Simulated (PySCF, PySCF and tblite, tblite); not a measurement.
# C₈H₁₂O₂: conformers and averaged spectra

Aim: find the conformers of C₈H₁₂O₂ (`C=C/C=C\[C@H](C)OC(C)=O`), weigh them, and average their properties.

Computed with tblite 0.8.0 (tight binding) and PySCF 2.14.0 (DFT, with response routines of our own); each step states its level. Atoms count from 0 throughout.

## 1. The starting structure

22 atoms, charge 0, multiplicity 1; geometry from: MMFF94s geometry.

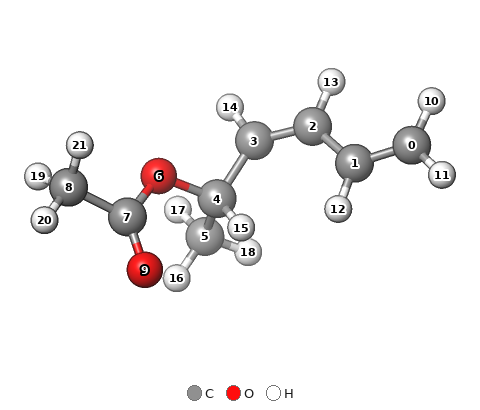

The starting geometry (carbon grey, oxygen red, hydrogen white), atoms numbered.

## 2. GFN2-xTB relaxation, conformer 1

The job: settings as JSON, then the geometry in Å.

```
{"job": {"xc": "GFN2-xTB", "basis": "xTB", "kind": "relax"}, "charge": 0, "multiplicity": 1}
C     -3.545400    -1.459600    -1.355200
C     -2.476300    -0.887600    -0.815600
C     -1.610100     0.018100    -1.524900
C     -0.519100     0.639000    -1.068200
C      0.111700     0.517300     0.310300
C      0.011000     1.852900     1.035300
O      1.497400     0.199200     0.072900
C      2.141800    -0.416400     1.110200
C      3.559500    -0.715000     0.724300
O      1.639300    -0.701200     2.194200
H     -3.858400    -1.262400    -2.380100
H     -4.173800    -2.142800    -0.775600
H     -2.236700    -1.134500     0.235300
H     -1.905100     0.234100    -2.560100
H      0.002200     1.305400    -1.743800
H     -0.366100    -0.267500     0.907000
H      0.486700     1.792100     2.028400
H      0.543300     2.639900     0.494500
H     -1.027000     2.162200     1.180900
H      4.086500     0.224600     0.522200
H      4.053400    -1.212900     1.556100
H      3.574800    -1.365500    -0.149000
```

The run is started by

```
OMP_NUM_THREADS=1 python ens_run.py task.json out
```

This one command runs the whole study; its stages follow in the order run.

Output:

```text
step      E/eV     max force
  0    -852.67368    2.227
  1    -852.74783    2.125
  2    -852.77868    0.562
  3    -852.78659    0.206
  4    -852.79074    0.126
  5    -852.79335    0.170
  6    -852.79529    0.109
  7    -852.79668    0.089
  8    -852.79740    0.069
  9    -852.79809    0.063
 10    -852.79863    0.068
 11    -852.79915    0.059
 12    -852.79965    0.061
 13    -852.80011    0.041
 14    -852.80041    0.037
 15    -852.80041    0.037
 16    -852.80053    0.033
 17    -852.80077    0.028
 18    -852.80083    0.037
 19    -852.80095    0.027
 20    -852.80108    0.027
 21    -852.80114    0.023
 22    -852.80122    0.021
 23    -852.80134    0.026
 24    -852.80146    0.023
 25    -852.80155    0.024
 26    -852.80166    0.025
 27    -852.80178    0.028
 28    -852.80193    0.032
 29    -852.80207    0.024
 30    -852.80217    0.022
 31    -852.80224    0.020
 32    -852.80232    0.026
 33    -852.80244    0.027
 34    -852.80258    0.026
 35    -852.80273    0.028
 36    -852.80292    0.026
 37    -852.80312    0.036
 38    -852.80332    0.032
 39    -852.80348    0.030
 40    -852.80362    0.028
 41    -852.80378    0.031
 42    -852.80395    0.033
 43    -852.80410    0.022
 44    -852.80420    0.023
 45    -852.80427    0.019
 46    -852.80434    0.021
 47    -852.80440    0.016
 48    -852.80445    0.014
 49    -852.80449    0.013
 50    -852.80454    0.019
 51    -852.80461    0.023
 52    -852.80469    0.020
 53    -852.80474    0.016
 54    -852.80479    0.018
 55    -852.80484    0.020
 56    -852.80491    0.021
 57    -852.80501    0.021
 58    -852.80510    0.022
 59    -852.80518    0.019
 60    -852.80526    0.021
 61    -852.80532    0.021
 62    -852.80539    0.034
 63    -852.80547    0.021
 64    -852.80558    0.018
 65    -852.80567    0.022
 66    -852.80575    0.024
 67    -852.80582    0.024
 68    -852.80591    0.025
 69    -852.80602    0.028
 70    -852.80617    0.037
 71    -852.80634    0.037
 72    -852.80650    0.055
 73    -852.80668    0.042
 74    -852.80692    0.039
 75    -852.80719    0.031
 76    -852.80745    0.034
 77    -852.80757    0.046
 78    -852.80738    0.196
 79    -852.80771    0.018
 80    -852.80776    0.014
 81    -852.80791    0.044
 82    -852.80794    0.036
 83    -852.80802    0.019
 84    -852.80808    0.018
 85    -852.80816    0.017
 86    -852.80823    0.017
 87    -852.80831    0.021
 88    -852.80833    0.072
 89    -852.80841    0.018
 90    -852.80847    0.013
 91    -852.80856    0.012
 92    -852.80860    0.027
 93    -852.80864    0.024
 94    -852.80867    0.010
 95    -852.80869    0.012
 96    -852.80873    0.013
 97    -852.80877    0.020
 98    -852.80883    0.016
 99    -852.80887    0.032
100    -852.80892    0.023
101    -852.80898    0.019
102    -852.80905    0.025
103    -852.80912    0.017
104    -852.80917    0.039
105    -852.80923    0.031
106    -852.80929    0.032
107    -852.80939    0.036
108    -852.80949    0.018
109    -852.80956    0.053
110    -852.80965    0.025
111    -852.80971    0.019
112    -852.80978    0.019
113    -852.80982    0.016
114    -852.80987    0.017
115    -852.80989    0.023
116    -852.80991    0.010
117    -852.80993    0.008
118    -852.80994    0.008
119    -852.80996    0.009
120    -852.80998    0.015
121    -852.81001    0.018
122    -852.81004    0.020
123    -852.81009    0.019
124    -852.81014    0.019
125    -852.81020    0.018
126    -852.81024    0.030
127    -852.81027    0.013
128    -852.81030    0.037
129    -852.81032    0.029
130    -852.81036    0.016
131    -852.81038    0.012
132    -852.81041    0.011
133    -852.81044    0.012
134    -852.81046    0.017
135    -852.81048    0.020
136    -852.81050    0.020
137    -852.81052    0.019
138    -852.81055    0.016
139    -852.81057    0.013
140    -852.81060    0.012
141    -852.81064    0.014
142    -852.81070    0.017
143    -852.81080    0.025
144    -852.81091    0.038
145    -852.81107    0.043
146    -852.81125    0.045
147    -852.81145    0.043
148    -852.81166    0.069
149    -852.81121    0.229
150    -852.81193    0.102
151    -852.81206    0.034
152    -852.81225    0.030
153    -852.81258    0.232
154    -852.81295    0.059
155    -852.81318    0.029
156    -852.81320    0.310
157    -852.81377    0.050
158    -852.81398    0.046
159    -852.81452    0.155
160    -852.81476    0.035
161    -852.81500    0.027
162    -852.81532    0.037
163    -852.81547    0.038
164    -852.81561    0.035
165    -852.81575    0.022
166    -852.81584    0.057
167    -852.81595    0.039
168    -852.81608    0.056
169    -852.81621    0.028
170    -852.81631    0.028
171    -852.81647    0.030
172    -852.81667    0.038
173    -852.81690    0.042
174    -852.81711    0.043
175    -852.81740    0.044
176    -852.81765    0.036
177    -852.81788    0.035
178    -852.81803    0.032
179    -852.81815    0.026
180    -852.81825    0.041
181    -852.81832    0.023
182    -852.81838    0.021
183    -852.81845    0.036
184    -852.81852    0.039
185    -852.81859    0.031
186    -852.81864    0.022
187    -852.81869    0.021
188    -852.81876    0.017
189    -852.81883    0.019
190    -852.81889    0.019
191    -852.81895    0.018
192    -852.81901    0.022
193    -852.81910    0.031
194    -852.81919    0.031
195    -852.81928    0.019
196    -852.81936    0.021
197    -852.81941    0.017
198    -852.81945    0.014
199    -852.81948    0.012
200    -852.81949    0.013
201    -852.81951    0.017
202    -852.81953    0.019
203    -852.81956    0.019
204    -852.81959    0.014
205    -852.81961    0.012
206    -852.81964    0.011
207    -852.81967    0.013
208    -852.81970    0.015
209    -852.81973    0.015
210    -852.81977    0.011
211    -852.81979    0.011
212    -852.81982    0.013
213    -852.81984    0.013
214    -852.81985    0.012
215    -852.81987    0.014
216    -852.81988    0.014
217    -852.81989    0.010
218    -852.81989    0.006
219    -852.81990    0.007
220    -852.81991    0.006
221    -852.81992    0.006
222    -852.81992    0.006
223    -852.81993    0.006
224    -852.81994    0.009
225    -852.81994    0.010
226    -852.81995    0.005
227    -852.81995    0.005
228    -852.81996    0.007
229    -852.81997    0.007
230    -852.81998    0.008
231    -852.81998    0.006
232    -852.81999    0.007
233    -852.82000    0.010
234    -852.82001    0.008
235    -852.82001    0.005
236    -852.82002    0.007
237    -852.82002    0.007
238    -852.82003    0.007
239    -852.82003    0.007
240    -852.82003    0.004
```

It took 1.5 s on 1 thread of Arm Neoverse V2, shared host.

The energy fell by 0.146 eV, and the atoms moved 0.48 Å (root mean square).

GFN2-xTB relaxation, conformer 2:

The job: settings as JSON, then the geometry in Å.

```
{"job": {"xc": "GFN2-xTB", "basis": "xTB", "kind": "relax"}, "charge": 0, "multiplicity": 1}
C      2.851400    -1.633900     0.008300
C      1.833900    -0.743800     0.062000
C      1.631400     0.258200    -0.932400
C      0.620600     1.165100    -0.986300
C     -0.570600     1.340000    -0.060200
C     -0.202800     2.175400     1.151300
O     -1.077000     0.085300     0.392700
C     -1.965200    -0.529200    -0.419100
C     -2.350100    -1.865200     0.155700
O     -2.417900    -0.088300    -1.467800
H      3.549400    -1.646500    -0.813600
H      2.970700    -2.373700     0.794500
H      1.162900    -0.785500     0.935400
H      2.370800     0.307900    -1.733700
H      0.638500     1.876900    -1.802200
H     -1.357400     1.883300    -0.599400
H      0.551700     1.672200     1.776500
H      0.192400     3.151900     0.866900
H     -1.077600     2.329300     1.796300
H     -2.836300    -1.716700     1.128800
H     -3.060600    -2.354900    -0.514700
H     -1.468400    -2.488400     0.260100
```

Output:

```text
step      E/eV     max force
  0    -852.64663    1.903
  1    -852.71278    1.936
  2    -852.74949    0.474
  3    -852.75685    0.335
  4    -852.76270    0.180
  5    -852.76684    0.143
  6    -852.76963    0.151
  7    -852.77198    0.134
  8    -852.77348    0.094
  9    -852.77500    0.101
 10    -852.77658    0.112
 11    -852.77810    0.096
 12    -852.77935    0.073
 13    -852.78031    0.071
 14    -852.78097    0.067
 15    -852.78148    0.044
 16    -852.78194    0.052
 17    -852.78236    0.043
 18    -852.78278    0.047
 19    -852.78325    0.048
 20    -852.78377    0.050
 21    -852.78427    0.048
 22    -852.78471    0.043
 23    -852.78513    0.046
 24    -852.78560    0.054
 25    -852.78611    0.063
 26    -852.78658    0.055
 27    -852.78698    0.053
 28    -852.78737    0.049
 29    -852.78779    0.052
 30    -852.78819    0.043
 31    -852.78849    0.047
 32    -852.78873    0.036
 33    -852.78873    0.036
 34    -852.78884    0.030
 35    -852.78906    0.050
 36    -852.78910    0.045
 37    -852.78916    0.027
 38    -852.78927    0.021
 39    -852.78931    0.029
 40    -852.78938    0.025
 41    -852.78944    0.017
 42    -852.78948    0.018
 43    -852.78955    0.022
 44    -852.78963    0.024
 45    -852.78971    0.027
 46    -852.78980    0.025
 47    -852.78989    0.021
 48    -852.79001    0.025
 49    -852.79013    0.024
 50    -852.79029    0.028
 51    -852.79048    0.032
 52    -852.79069    0.034
 53    -852.79090    0.043
 54    -852.79112    0.040
 55    -852.79133    0.039
 56    -852.79151    0.034
 57    -852.79165    0.034
 58    -852.79181    0.035
 59    -852.79198    0.039
 60    -852.79215    0.037
 61    -852.79229    0.024
 62    -852.79241    0.029
 63    -852.79257    0.032
 64    -852.79274    0.037
 65    -852.79290    0.034
 66    -852.79302    0.030
 67    -852.79314    0.033
 68    -852.79326    0.034
 69    -852.79338    0.042
 70    -852.79353    0.039
 71    -852.79367    0.060
 72    -852.79379    0.050
 73    -852.79390    0.026
 74    -852.79401    0.028
 75    -852.79410    0.032
 76    -852.79419    0.038
 77    -852.79430    0.031
 78    -852.79441    0.022
 79    -852.79452    0.018
 80    -852.79461    0.024
 81    -852.79468    0.025
 82    -852.79474    0.018
 83    -852.79479    0.017
 84    -852.79484    0.016
 85    -852.79488    0.016
 86    -852.79493    0.021
 87    -852.79499    0.017
 88    -852.79506    0.018
 89    -852.79512    0.020
 90    -852.79518    0.019
 91    -852.79524    0.016
 92    -852.79531    0.022
 93    -852.79537    0.018
 94    -852.79543    0.019
 95    -852.79549    0.017
 96    -852.79555    0.015
 97    -852.79560    0.014
 98    -852.79564    0.017
 99    -852.79568    0.015
100    -852.79572    0.012
101    -852.79574    0.013
102    -852.79576    0.011
103    -852.79577    0.009
104    -852.79578    0.009
105    -852.79580    0.007
106    -852.79581    0.008
107    -852.79582    0.009
108    -852.79583    0.010
109    -852.79585    0.010
110    -852.79587    0.010
111    -852.79589    0.012
112    -852.79591    0.012
113    -852.79594    0.010
114    -852.79596    0.009
115    -852.79597    0.007
116    -852.79598    0.006
117    -852.79598    0.005
118    -852.79599    0.004
119    -852.79599    0.006
120    -852.79600    0.006
121    -852.79601    0.006
122    -852.79602    0.006
123    -852.79603    0.007
124    -852.79604    0.008
125    -852.79605    0.007
126    -852.79606    0.007
127    -852.79607    0.008
128    -852.79608    0.007
129    -852.79609    0.007
130    -852.79610    0.008
131    -852.79612    0.010
132    -852.79614    0.010
133    -852.79615    0.009
134    -852.79617    0.010
135    -852.79618    0.010
136    -852.79620    0.010
137    -852.79622    0.010
138    -852.79623    0.008
139    -852.79624    0.005
140    -852.79625    0.005
141    -852.79626    0.005
142    -852.79626    0.006
143    -852.79627    0.007
144    -852.79628    0.007
145    -852.79630    0.008
146    -852.79631    0.009
147    -852.79633    0.009
148    -852.79634    0.009
149    -852.79637    0.009
150    -852.79639    0.009
151    -852.79640    0.008
152    -852.79641    0.006
153    -852.79642    0.006
154    -852.79643    0.008
155    -852.79645    0.008
156    -852.79646    0.008
157    -852.79648    0.007
158    -852.79649    0.006
159    -852.79649    0.007
160    -852.79650    0.005
161    -852.79651    0.005
162    -852.79651    0.005
163    -852.79652    0.005
164    -852.79652    0.005
165    -852.79653    0.005
166    -852.79653    0.004
```

It took 1 s on 1 thread of Arm Neoverse V2, shared host.

The energy fell by 0.150 eV, and the atoms moved 0.18 Å (root mean square).

## 3. GFN2-xTB relaxation, conformer 3

The job: settings as JSON, then the geometry in Å.

```
{"job": {"xc": "GFN2-xTB", "basis": "xTB", "kind": "relax"}, "charge": 0, "multiplicity": 1}
C     -2.932000     1.651300     0.313900
C     -1.906700     0.817600     0.169200
C     -1.986300    -0.388700    -0.623700
C     -1.013200    -1.279600    -0.821300
C      0.376800    -1.249000    -0.250000
C      0.395400    -1.764400     1.192300
O      0.906600     0.087200    -0.292600
C      2.213700     0.229000    -0.518400
C      2.582900     1.689900    -0.571100
O      2.980800    -0.684600    -0.670500
H     -3.882200     1.468200    -0.162100
H     -2.861600     2.544300     0.910900
H     -0.963000     1.026500     0.649100
H     -2.944700    -0.566600    -1.096800
H     -1.215300    -2.150500    -1.429400
H      1.037900    -1.880000    -0.858700
H     -0.221900    -1.130100     1.823600
H      0.006500    -2.778500     1.221900
H      1.415800    -1.766100     1.569100
H      3.685800     1.786700    -0.564000
H      2.166000     2.124300    -1.509400
H      2.128500     2.220700     0.296100
```

Output:

```text
step      E/eV     max force
  0    -852.73866    0.852
  1    -852.76161    0.415
  2    -852.76965    0.261
  3    -852.77057    0.131
  4    -852.77098    0.102
  5    -852.77105    0.078
  6    -852.77111    0.026
  7    -852.77114    0.016
  8    -852.77115    0.017
  9    -852.77116    0.011
 10    -852.77117    0.005
 11    -852.77117    0.004
 12    -852.77117    0.004
 13    -852.77117    0.003
```

Wall time 0.09 s (1 thread of Arm Neoverse V2, shared host).

The energy fell by 0.033 eV, and the atoms moved 0.01 Å (root mean square).

**GFN2-xTB relaxation, conformer 4**

The job: settings as JSON, then the geometry in Å.

```
{"job": {"xc": "GFN2-xTB", "basis": "xTB", "kind": "relax"}, "charge": 0, "multiplicity": 1}
C     -3.824500    -0.745400     1.181700
C     -2.618800    -0.270200     0.884800
C     -1.892000    -0.671200    -0.299300
C     -0.689200    -0.250700    -0.693900
C      0.187000     0.746100     0.005600
C      0.476800     1.943400    -0.898900
O      1.407900     0.130700     0.476400
C      2.275600    -0.413000    -0.377400
C      3.460500    -0.965800     0.378000
O      2.150200    -0.456700    -1.572500
H     -4.322500    -1.457200     0.543500
H     -4.356200    -0.442900     2.067300
H     -2.148200     0.442000     1.547800
H     -2.407200    -1.391900    -0.922600
H     -0.261800    -0.643200    -1.605500
H     -0.270500     1.092500     0.936600
H      0.937100     1.612300    -1.825900
H     -0.455700     2.452900    -1.127300
H      1.148200     2.636400    -0.396200
H      3.099800    -1.590800     1.225400
H      4.086600    -1.559000    -0.315300
H      4.048000    -0.114300     0.792000
```

Output:

```text
step      E/eV     max force
  0    -852.72585    0.833
  1    -852.74783    0.405
  2    -852.75545    0.255
  3    -852.75632    0.126
  4    -852.75666    0.132
  5    -852.75680    0.049
  6    -852.75683    0.026
  7    -852.75687    0.014
  8    -852.75688    0.014
  9    -852.75689    0.009
 10    -852.75689    0.005
 11    -852.75690    0.005
 12    -852.75690    0.004
```

Wall time 0.08 s (1 thread of Arm Neoverse V2, shared host).

The energy fell by 0.031 eV, and the atoms moved 0.01 Å (root mean square).

## 4. GFN2-xTB relaxation, conformer 5

The job: settings as JSON, then the geometry in Å.

```
{"job": {"xc": "GFN2-xTB", "basis": "xTB", "kind": "relax"}, "charge": 0, "multiplicity": 1}
C      2.834800     0.782100    -0.941500
C      2.147300     0.396200    -2.008600
C      1.173800    -0.683600    -2.074200
C      0.267200    -1.022700    -1.160700
C      0.026700    -0.344600     0.151100
C      0.522800    -1.192100     1.324400
O     -1.399600    -0.167400     0.268800
C     -1.833200     0.855700     1.005500
C     -3.340700     0.894800     1.023300
O     -1.115600     1.636000     1.573800
H      2.746300     0.290800     0.011300
H      3.541300     1.593200    -0.994100
H      2.326900     0.888600    -2.957600
H      1.187600    -1.238100    -3.005300
H     -0.414000    -1.838800    -1.358000
H      0.493900     0.646800     0.180000
H      0.355700    -0.661600     2.258900
H     -0.015500    -2.137100     1.349100
H      1.584100    -1.395800     1.214600
H     -3.715500     0.003000     1.576300
H     -3.672900     1.824100     1.524600
H     -3.720900     0.848100    -0.022400
```

Output:

```text
step      E/eV     max force
  0    -852.68733    0.844
  1    -852.70980    0.411
  2    -852.71769    0.258
  3    -852.71859    0.129
  4    -852.71898    0.101
  5    -852.71906    0.076
  6    -852.71911    0.025
  7    -852.71915    0.016
  8    -852.71916    0.018
  9    -852.71917    0.011
 10    -852.71918    0.005
 11    -852.71918    0.004
 12    -852.71918    0.004
 13    -852.71918    0.004
```

It took 0.09 s on 1 thread of Arm Neoverse V2, shared host.

Gain 0.032 eV; displacement 0.01 Å root mean square.

GFN2-xTB relaxation, conformer 6:

The job: settings as JSON, then the geometry in Å.

```
{"job": {"xc": "GFN2-xTB", "basis": "xTB", "kind": "relax"}, "charge": 0, "multiplicity": 1}
C     -1.990600     0.349400     1.547400
C     -2.693800    -0.247600     0.594200
C     -2.182800    -1.224800    -0.356500
C     -1.015800    -1.198600    -0.996300
C      0.015200    -0.115500    -0.899000
C      0.680100     0.145500    -2.247400
O      1.012200    -0.547100     0.053900
C      1.707300     0.396400     0.689200
C      2.721300    -0.225500     1.616800
O      1.546200     1.578800     0.537300
H     -0.948400     0.136100     1.710000
H     -2.442600     1.054400     2.224400
H     -3.756600    -0.050400     0.511400
H     -2.867100    -2.036700    -0.574600
H     -0.763800    -2.001800    -1.674800
H     -0.429400     0.813000    -0.518400
H     -0.074000     0.431000    -2.975800
H      1.402700     0.952600    -2.154000
H      1.190600    -0.750900    -2.593100
H      3.017500     0.517800     2.382800
H      2.294900    -1.141900     2.081200
H      3.613800    -0.512300     1.011600
```

Output:

```text
step      E/eV     max force
  0    -852.68304    0.845
  1    -852.70583    0.414
  2    -852.71384    0.261
  3    -852.71475    0.130
  4    -852.71514    0.121
  5    -852.71524    0.067
  6    -852.71529    0.028
  7    -852.71533    0.016
  8    -852.71534    0.015
  9    -852.71535    0.009
 10    -852.71536    0.004
 11    -852.71536    0.004
 12    -852.71536    0.004
 13    -852.71536    0.004
```

Run time: 0.09 s. Hardware: 1 thread of Arm Neoverse V2, shared host.

Relaxing gained 0.032 eV and moved the atoms by 0.01 Å on average (rms).

(Part 1 of 4 ends here.)
